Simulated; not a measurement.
## Geometry relaxation, with input and output: TiNH₄Cl₂O₂

- system: TiNH₄Cl₂O₂, multiplicity 2
- method: UKS PBE/def2-SVP

The input holds or restrains some coordinates. It belongs to a series of runs on one base structure; here: pulled along the bonds that form and break, towards end A. Figures and captions count atoms from 1; the log counts them from 0 in places.

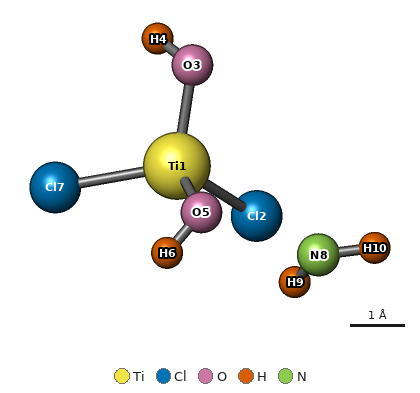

*The starting structure (ball-and-stick view, seen at a tilt; atoms are numbered from 1 in the order of the input). Sticks mark near contacts.*

Bond lengths as drawn: Cl–Ti 2.37 to 2.62 Å, H–N 1.06 Å, H–O 1.01 Å and O–Ti 1.92 Å.

The input:
```yaml
crystal:
  periodic: [false, false, false]
  atoms:
    - { symbol: Ti, position_ang: [0.0, 0.0, 0.0] }
    - { symbol: Cl, position_ang: [0.0, 0.0, 2.62] }
    - { symbol: O, position_ang: [1.8106, 0.0, -0.6394] }
    - { symbol: H, position_ang: [2.1269, -0.9521, -0.756] }
    - { symbol: O, position_ang: [-0.9043, 1.5667, -0.6394] }
    - { symbol: H, position_ang: [-1.8621, 1.336, -0.8617] }
    - { symbol: Cl, position_ang: [-1.1163, -1.9339, -0.7892] }
    - { symbol: "N", position_ang: [0.0, 0.0, 4.65] }
    - { symbol: H, position_ang: [-0.496, -0.7725, 5.18] }
    - { symbol: H, position_ang: [0.496, 0.7725, 5.18] }
magnetization:
  spin_polarized: true
  initial_magnetization: 1
basis:
  gaussian: { orbitals: def2-SVP }
hamiltonian:
  xc: pbe
relax:
  f_tol: 0.15
  max_steps: 25
  restrain:
    - { distance: [1, 7], at: 2.93, k: 30.0 }
    - { distance: [0, 1], at: 2.37, k: 30.0 }
output:
  orbitals: {}
```

Machine: 4 threads of Arm Neoverse V1, 24 GiB of memory available, shared host.

Command:
```bash
dft run input.yaml --threads 4 --pin off --max-ram 5120MiB --backend cpu --events-out ev --progress --plain --runs-dir out
```

Output:
```
The last accepted step is kept in [file] (removed where the run ends without a failure and the disk answers)
Engine: dft, aarch64-unknown-linux-gnu
Functional definition: PBE
  parameter kappa = 0.804
  parameter beta = 0.06672455060314922
  exchange = pbe_x(kappa = kappa, mu = beta*pi^2/3)
  correlation = pbe_c(beta = beta)
1460 factors; their error is unknown
mean field evaluation 1: about -53752.0434 eV, gradient 7.4e1 eV
mean field evaluation 2: about -53054.0836 eV, gradient 3.2e2 eV
mean field evaluation 4: about -53437.1958 eV, gradient 2.6e2 eV
mean field evaluation 8: about -53756.3509 eV, gradient 5.9e1 eV
mean field evaluation 16: about -53774.5488 eV, gradient 8.4e-1 eV
mean field evaluation 32: about -53774.5635 eV, gradient 5.4e-6 eV
mean field evaluation 64: about -53774.5631 eV, gradient 4.3e-3 eV
mean field evaluation 96: about -53771.0600 eV, gradient 1.0e1 eV
mean field evaluation 128: about -53774.4888 eV, gradient 1.1e0 eV
mean field -53774.56350306 eV, -1976.1787590293 hartree, gradient 5.4e-6 eV, S^2 0.791277; 10 other end points of the search recorded, 0 dependent functions left out
the calculation of the forces begins
reference -53774.56361341 eV, -1976.1787630846 hartree; 42, 41 occupied and 87, 88 virtual orbitals, 1460 factors
relax step   1: F+E_penalty+E_count = -53774.56350306 eV  Δ(F+E_penalty+E_count) = +0.000e0 eV  max|allowed force component| = 2.443e0 eV/Å  E_restraint = 13.08750000 eV  max|allowed force component, restraints' pulls added| = 3.557e1 eV/Å  Δτ_max = 0.0000 Å  (485 SCF iters, accepted)
  distance Cl 1 - N 7 = 2.0300 Å
  distance Ti 0 - Cl 1 = 2.6200 Å
these checks for a lower state are left out or cut short: starts, cluster_reference, orbital_swaps, neighbouring_geometries, increment
1460 factors; their error is unknown
mean field -53775.42523708 eV, -1976.2104271705 hartree, gradient 1.2e-5 eV, S^2 0.758756; 1 other end points of the search recorded, 0 dependent functions left out
[... from here on the field's lines of each further geometry are left out, up to the last ...]
relax step   2: F+E_penalty+E_count = -53775.42523708 eV  Δ(F+E_penalty+E_count) = -8.617e-1 eV  max|allowed force component| = 3.320e0 eV/Å  E_restraint = 5.04710687 eV  max|allowed force component, restraints' pulls added| = 2.221e1 eV/Å  Δτ_max = 0.1954 Å  (94 SCF iters, accepted)
relax step   3: F+E_penalty+E_count = -53775.97383424 eV  Δ(F+E_penalty+E_count) = -5.486e-1 eV  max|allowed force component| = 2.967e0 eV/Å  E_restraint = 1.22525524 eV  max|allowed force component, restraints' pulls added| = 6.496e0 eV/Å  Δτ_max = 0.1949 Å  (49 SCF iters, accepted)
relax step   4: F+E_penalty+E_count = -53776.53130854 eV  Δ(F+E_penalty+E_count) = -5.575e-1 eV  max|allowed force component| = 2.070e0 eV/Å  E_restraint = 0.06105440 eV  max|allowed force component, restraints' pulls added| = 1.323e0 eV/Å  Δτ_max = 0.1911 Å  (51 SCF iters, accepted)
relax step   5: F+E_penalty+E_count = -53776.90811198 eV  Δ(F+E_penalty+E_count) = -3.768e-1 eV  max|allowed force component| = 1.543e0 eV/Å  E_restraint = 0.06948060 eV  max|allowed force component, restraints' pulls added| = 1.529e0 eV/Å  Δτ_max = 0.1946 Å  (42 SCF iters, accepted)
relax step   6: F+E_penalty+E_count = -53777.05045936 eV  Δ(F+E_penalty+E_count) = -1.423e-1 eV  max|allowed force component| = 1.306e0 eV/Å  E_restraint = 0.03870988 eV  max|allowed force component, restraints' pulls added| = 9.404e-1 eV/Å  Δτ_max = 0.1095 Å  (43 SCF iters, accepted)
relax step   7: F+E_penalty+E_count = -53777.09803400 eV  Δ(F+E_penalty+E_count) = -4.757e-2 eV  max|allowed force component| = 1.304e0 eV/Å  E_restraint = 0.02509595 eV  max|allowed force component, restraints' pulls added| = 2.187e-1 eV/Å  Δτ_max = 0.1453 Å  (43 SCF iters, accepted)
relax step   8: F+E_penalty+E_count = -53777.10412037 eV  Δ(F+E_penalty+E_count) = -6.086e-3 eV  max|allowed force component| = 1.291e0 eV/Å  E_restraint = 0.02516444 eV  max|allowed force component, restraints' pulls added| = 2.896e-1 eV/Å  Δτ_max = 0.0279 Å  (38 SCF iters, accepted)
relax step   9: F+E_penalty+E_count = -53777.07581358 eV  Δ(F+E_penalty+E_count) = +2.831e-2 eV  max|allowed force component| = 1.450e0 eV/Å  E_restraint = 0.02200046 eV  max|allowed force component, restraints' pulls added| = 1.467e0 eV/Å  Δτ_max = 0.1953 Å  (42 SCF iters, rejected (line search))
relax step  10: F+E_penalty+E_count = -53777.11898636 eV  Δ(F+E_penalty+E_count) = -1.487e-2 eV  max|allowed force component| = 1.276e0 eV/Å  E_restraint = 0.02352160 eV  max|allowed force component, restraints' pulls added| = 2.710e-1 eV/Å  Δτ_max = 0.0953 Å  (38 SCF iters, accepted)
the calculation of the forces begins
reference -53777.12641532 eV, -1976.2729443174 hartree; 42, 41 occupied and 87, 88 virtual orbitals, 1460 factors
relax step  11: F+E_penalty+E_count = -53777.12630726 eV  Δ(F+E_penalty+E_count) = -7.321e-3 eV  max|allowed force component| = 1.275e0 eV/Å  E_restraint = 0.02317271 eV  max|allowed force component, restraints' pulls added| = 1.160e-2 eV/Å  Δτ_max = 0.0826 Å  (38 SCF iters, accepted)
  distance Cl 1 - N 7 = 2.9331 Å
  distance Ti 0 - Cl 1 = 2.3308 Å
```

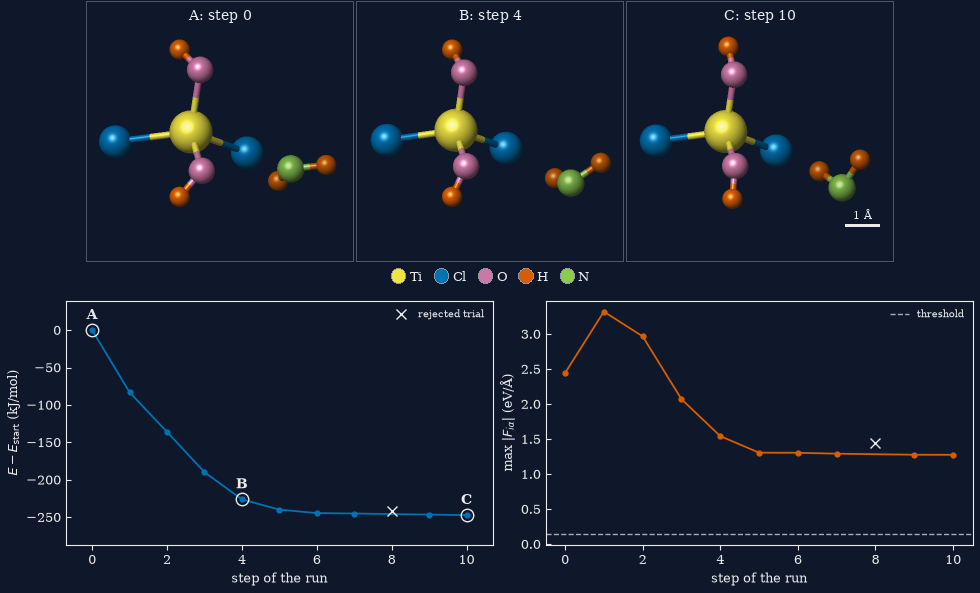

*Frames of the restrained relaxation (ball-and-stick view, seen at a tilt) above the curves, on which the letters mark them (the first geometry is step 0 here and step 1 in the log).*

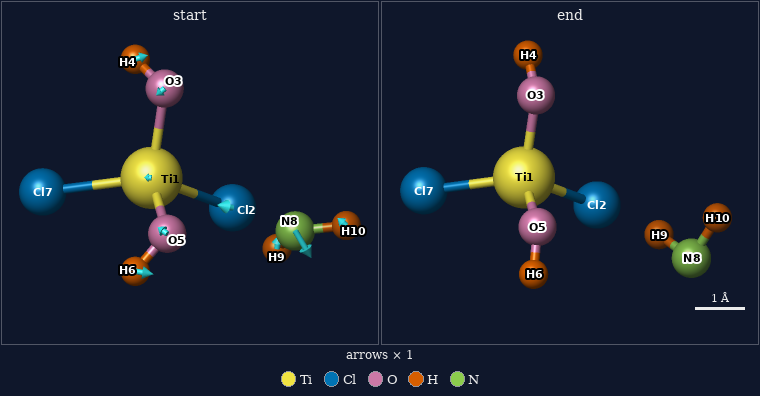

*Before (left) and after (right) the restrained relaxation, at one scale (ball-and-stick view, seen at a tilt). The teal arrows give the displacements, at true length.*

Over 10 geometry steps the energy falls by 247.3 kJ/mol. Largest force component: 2.4 eV/Å at the start, 1.3 eV/Å at the end. The line search rejected the trial step at point 8 (counted from 0) and went back. The atom that moves furthest after the best rigid fit is N8 (0.68 Å). Largest moves by element: N 0.68 Å, Cl 0.39 Å, H 0.38 Å, O 0.26 Å, Ti 0.15 Å. Among the contacts that change: Ti1–Cl2 2.620 → 2.331 Å, Ti1–Cl7 2.368 → 2.204 Å, Ti1–O3 1.920 → 1.772 Å, O3–H4 1.010 → 0.976 Å. Among the angles that change: H9–N8–H10 120.0° → 99.8°, Ti1–O5–H6 109.5° → 129.0°, Ti1–O3–H4 109.5° → 129.0°. (Atoms are counted from 1 in the order of the input.)

```
1460 factors; their error is unknown
mean field -53777.12630726 eV, -1976.2729403463 hartree, gradient 2.4e-5 eV, S^2 0.752498; 1 other end points of the search recorded, 0 dependent functions left out
the calculation of the forces begins
reference -53777.12641532 eV, -1976.2729443174 hartree; 42, 41 occupied and 87, 88 virtual orbitals, 1460 factors
Total energy: -53777.12641532 eV, -1976.2729443174 hartree
Atom 0 at    -0.046632    -0.113271    -0.088817 Å, force    -0.013507     0.014420     1.186973 eV/Å
Atom 1 at    -0.060530    -0.085181     2.241789 Å, force     0.024633    -0.029459    -1.275338 eV/Å
Atom 2 at     1.616871    -0.092179    -0.698144 Å, force    -0.008093     0.005569    -0.006429 eV/Å
Atom 3 at     2.304709    -0.780757    -0.628684 Å, force     0.003746    -0.000696     0.001082 eV/Å
Atom 4 at    -0.847846     1.331967    -0.725682 Å, force     0.010123    -0.005313     0.004114 eV/Å
Atom 5 at    -1.774378     1.619057    -0.616628 Å, force     0.000582     0.001140     0.005472 eV/Å
Atom 6 at    -1.083118    -1.935069    -0.770235 Å, force     0.001631    -0.000630     0.002597 eV/Å
Atom 7 at    -0.404289     0.246242     5.135754 Å, force    -0.002651     0.008588     0.100078 eV/Å
Atom 8 at    -0.220154    -0.782249     5.079232 Å, force    -0.005600     0.007838    -0.009251 eV/Å
Atom 9 at     0.570167     0.608140     5.015715 Å, force    -0.010863    -0.001457    -0.009298 eV/Å
Dipole moment:     0.350673    -0.118785    -0.375733 e Å
```

Trajectory as extended XYZ (Å, eV, eV/Å), 11 frames, from step=1 to step=11:
```
10
Properties=species:S:1:pos:R:3:forces:R:3 step=1 energy=-53774.56350
Ti    0.0000    0.0000    0.0000    0.5317   0.5325  -1.2487
Cl    0.0000    0.0000    2.6200    0.0220   0.1497  -1.0722
O     1.8106    0.0000   -0.6394   -2.1411  -1.2679   0.8295
H     2.1269   -0.9521   -0.7560   -0.2540   1.2097   0.0997
O    -0.9043    1.5667   -0.6394   -0.0273  -2.4431   0.7664
H    -1.8621    1.3360   -0.8617    1.1503   0.4162   0.2099
Cl   -1.1163   -1.9339   -0.7892    0.8201   1.4183   0.6633
N     0.0000    0.0000    4.6500   -0.7650   0.3956   1.7201
H    -0.4960   -0.7725    5.1800    0.9598   0.7511  -0.9705
H     0.4960    0.7725    5.1800   -0.2966  -1.1622  -0.9976
10
Properties=species:S:1:pos:R:3:forces:R:3 step=2 energy=-53775.42524
Ti    0.0027    0.0009    0.0026    0.2723   0.4941  -0.3825
Cl    0.0001    0.0022    2.4247    0.0613   0.0430  -3.3204
O     1.7882   -0.0089   -0.6304   -1.8460  -0.9014   0.6599
H     2.1245   -0.9430   -0.7550   -0.1877   0.8898   0.1074
O    -0.9006    1.5429   -0.6300    0.1811  -2.0951   0.5739
H    -1.8529    1.3386   -0.8600    0.8480   0.3066   0.2026
Cl   -1.1058   -1.9158   -0.7806    0.7326   1.2636   0.5492
N    -0.0107    0.0061    4.7769   -0.4680   0.2848  -1.1457
H    -0.4947   -0.7812    5.1984    0.2258  -0.1114   1.3936
H     0.5040    0.7749    5.1978    0.1806  -0.1739   1.3619
10
Properties=species:S:1:pos:R:3:forces:R:3 step=3 energy=-53775.97383
Ti    0.0022    0.0030   -0.0396    0.1305   0.1981  -0.3340
Cl    0.0048    0.0002    2.2299    0.0132   0.0094  -1.4854
O     1.7656   -0.0175   -0.6245   -1.4084  -0.5147   0.3239
H     2.1223   -0.9333   -0.7531   -0.0625   0.5473   0.0902
O    -0.8965    1.5185   -0.6264    0.2797  -1.4906   0.2704
H    -1.8442    1.3421   -0.8568    0.4808   0.2376   0.1411
Cl   -1.0951   -1.8973   -0.7741    0.5880   1.0185   0.3639
N    -0.0178    0.0103    4.8922   -0.3376   0.2408  -2.9667
H    -0.4952   -0.7864    5.2489   -0.2086  -0.6971   1.8131
H     0.5086    0.7771    5.2479    0.5249   0.4506   1.7834
10
Properties=species:S:1:pos:R:3:forces:R:3 step=4 energy=-53776.53131
Ti   -0.0100   -0.0247   -0.1757    0.3235   0.5448   1.1737
Cl    0.0011   -0.0175    2.1380   -0.0014  -0.0339  -1.3876
O     1.6992   -0.0242   -0.7514   -0.1936  -0.8575   0.0914
H     2.1458   -0.9160   -0.7274   -0.2090   0.8145  -0.0334
O    -0.8592    1.4603   -0.7453   -0.5680  -0.6486  -0.0247
H    -1.8471    1.3671   -0.8327    0.7326   0.2613   0.0695
Cl   -1.0605   -1.8376   -0.8390   -0.0556  -0.0942  -0.0858
N    -0.1266    0.0789    5.0335   -1.2832   0.7901  -2.0695
H    -0.4407   -0.8095    5.4292    0.8108  -0.1034   1.1324
H     0.5529    0.7400    5.4152    0.4438  -0.6731   1.1339
10
Properties=species:S:1:pos:R:3:forces:R:3 step=5 energy=-53776.90811
Ti   -0.0081   -0.0268   -0.2006    0.1236   0.2122   1.5426
Cl    0.0104   -0.0307    2.1267    0.0067  -0.0152  -1.3291
O     1.6693   -0.0350   -0.7956    0.1846  -0.5213  -0.0131
H     2.1544   -0.8933   -0.7183   -0.0610   0.4833  -0.0731
O    -0.8471    1.4269   -0.7924   -0.5258  -0.1575  -0.0789
H    -1.8348    1.3851   -0.8165    0.4418   0.2170  -0.0016
Cl   -1.0556   -1.8292   -0.8587   -0.1373  -0.2375  -0.1250
N    -0.2845    0.1788    5.0879   -0.0780   0.0336   0.2349
H    -0.3504   -0.8231    5.4647    0.7277   1.0987  -0.0928
H     0.6012    0.6641    5.4471   -0.6823  -1.1132  -0.0640
10
Properties=species:S:1:pos:R:3:forces:R:3 step=6 energy=-53777.05046
Ti   -0.0229   -0.0614   -0.1654    0.0597   0.1511   1.1919
Cl   -0.0092   -0.0357    2.1619    0.0075  -0.0493  -1.3059
O     1.6412   -0.0634   -0.7941   -0.1526   0.0361   0.0422
H     2.2104   -0.8445   -0.6675    0.1982  -0.0627  -0.0270
O    -0.8490    1.3766   -0.8058    0.2668  -0.1362   0.0362
H    -1.8150    1.4625   -0.7439   -0.2932   0.1560  -0.0076
Cl   -1.0733   -1.8556   -0.8780   -0.0525  -0.1156   0.0060
N    -0.3292    0.2089    5.0921   -0.6270   0.3679  -0.1159
H    -0.2858   -0.7885    5.3834    0.3492  -0.0797   0.0866
H     0.5877    0.6178    5.3616    0.2439  -0.2676   0.0934
10
Properties=species:S:1:pos:R:3:forces:R:3 step=7 energy=-53777.09803
Ti   -0.0490   -0.0962   -0.1634   -0.0614   0.0083   1.3035
Cl   -0.0940   -0.0546    2.1663    0.0539  -0.0443  -1.3043
O     1.6261   -0.0902   -0.7476   -0.0006  -0.0186   0.0096
H     2.2807   -0.7928   -0.5709    0.0489   0.0112  -0.0318
O    -0.8489    1.3501   -0.8042    0.0963  -0.0436  -0.0217
H    -1.7871    1.5764   -0.6699   -0.1135   0.0765  -0.0024
Cl   -1.0968   -1.9150   -0.8410    0.0057  -0.0081  -0.0050
N    -0.3639    0.2142    5.0824   -0.2446   0.1785   0.1032
H    -0.2008   -0.7987    5.2762    0.1596  -0.0128  -0.0254
H     0.5885    0.6234    5.2164    0.0558  -0.1471  -0.0257
10
Properties=species:S:1:pos:R:3:forces:R:3 step=8 energy=-53777.10412
Ti   -0.0489   -0.0987   -0.1531   -0.0461   0.0085   1.2697
Cl   -0.0861   -0.0592    2.1763    0.0472  -0.0418  -1.2915
O     1.6240   -0.0905   -0.7435   -0.0098  -0.0171   0.0141
H     2.2838   -0.7903   -0.5759    0.0444   0.0088  -0.0290
O    -0.8484    1.3475   -0.7943    0.0666  -0.0395  -0.0088
H    -1.7852    1.5817   -0.6591   -0.0822   0.0647  -0.0055
Cl   -1.0963   -1.9176   -0.8320    0.0082  -0.0017   0.0002
N    -0.3715    0.2196    5.0879   -0.3152   0.2042   0.0904
H    -0.2026   -0.7961    5.2492    0.1557  -0.0880  -0.0187
H     0.5859    0.6203    5.1887    0.1312  -0.0981  -0.0211
10
Properties=species:S:1:pos:R:3:forces:R:3 step=9 energy=-53777.07581 accepted=F
Ti   -0.0524   -0.1065   -0.0855   -0.0330  -0.0526   1.0887
Cl   -0.0801   -0.0660    2.2460    0.0363  -0.0207  -1.3023
O     1.6085   -0.1030   -0.7050    0.0576  -0.0569   0.0668
H     2.3078   -0.7724   -0.5654   -0.0688   0.0651  -0.0305
O    -0.8484    1.3243   -0.7613   -0.1422   0.0585   0.0833
H    -1.7688    1.6261   -0.6147    0.1439  -0.0440  -0.0366
Cl   -1.0928   -1.9310   -0.7672    0.0240   0.0365   0.0385
N    -0.4249    0.2445    5.1439    1.4497  -0.8440  -0.1765
H    -0.1766   -0.8057    5.0559   -0.4390   1.0247   0.1140
H     0.5826    0.6065    4.9976   -1.0286  -0.1667   0.1546
10
Properties=species:S:1:pos:R:3:forces:R:3 step=10 energy=-53777.11899
Ti   -0.0521   -0.1064   -0.1162    0.0076   0.0342   1.1888
Cl   -0.0715   -0.0645    2.2142    0.0253  -0.0440  -1.2763
O     1.6166   -0.0904   -0.7166   -0.0133  -0.0314   0.0206
H     2.2925   -0.7837   -0.5898    0.0087   0.0200  -0.0182
O    -0.8460    1.3396   -0.7639    0.0036  -0.0304   0.0191
H    -1.7801    1.5975   -0.6460   -0.0151   0.0305  -0.0065
Cl   -1.0931   -1.9255   -0.8033    0.0071   0.0051   0.0146
N    -0.4000    0.2391    5.1153    0.2529  -0.1420   0.1277
H    -0.1985   -0.7934    5.1540   -0.0716   0.2030  -0.0399
H     0.5870    0.6042    5.0965   -0.2052  -0.0450  -0.0298
10
Properties=species:S:1:pos:R:3:forces:R:3 step=11 energy=-53777.12631
Ti   -0.0466   -0.1133   -0.0888   -0.0135   0.0144   1.1870
Cl   -0.0605   -0.0852    2.2418    0.0246  -0.0295  -1.2753
O     1.6169   -0.0922   -0.6981   -0.0081   0.0056  -0.0064
H     2.3047   -0.7808   -0.6287    0.0037  -0.0007   0.0011
O    -0.8478    1.3320   -0.7257    0.0101  -0.0053   0.0041
H    -1.7744    1.6191   -0.6166    0.0006   0.0011   0.0055
Cl   -1.0831   -1.9351   -0.7702    0.0016  -0.0006   0.0026
N    -0.4043    0.2462    5.1358   -0.0027   0.0086   0.1001
H    -0.2202   -0.7822    5.0792   -0.0056   0.0078  -0.0093
H     0.5702    0.6081    5.0157   -0.0109  -0.0015  -0.0093
```

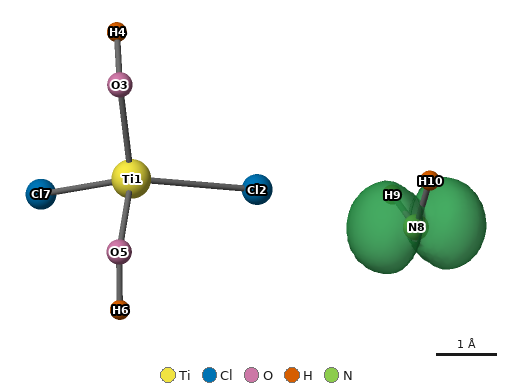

*Isosurfaces of the spin density (α minus β) at +0.06 (green) and −0.06 e/Å³ (red), seen at a tilt.*

The unpaired spin (1 electron) lies mostly on N8 (about 0.9), in electrons by Hirshfeld's partition.

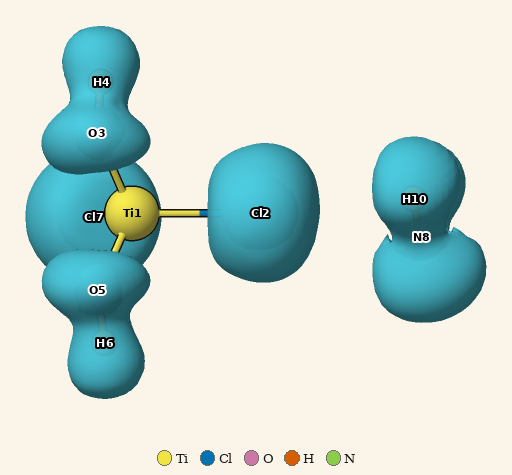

*Isosurface of the ELF at 0.75 (cyan), seen face on. Core shells and regions of very low density are left out.*

Ti–O (1.77 Å): the ELF peaks at about 0.85 in the valence shell of O, 0.5 Å from its nucleus, and drops to about 0.25 between the two atoms.

Key numbers:

| quantity | value |
| --- | --- |
| outcome | converged under the restraints of the input |
| total energy | −53777.1264 eV |
| mean-field energy | −53777.1264 eV |
| ⟨S²⟩ | 0.752 |
| largest force (length of the vector) at the end, held atoms and coordinates included | 1.276 eV/Å |
| wall time | 66 s (CPU time 4.2 min) |
| peak memory | 0.39 GiB |
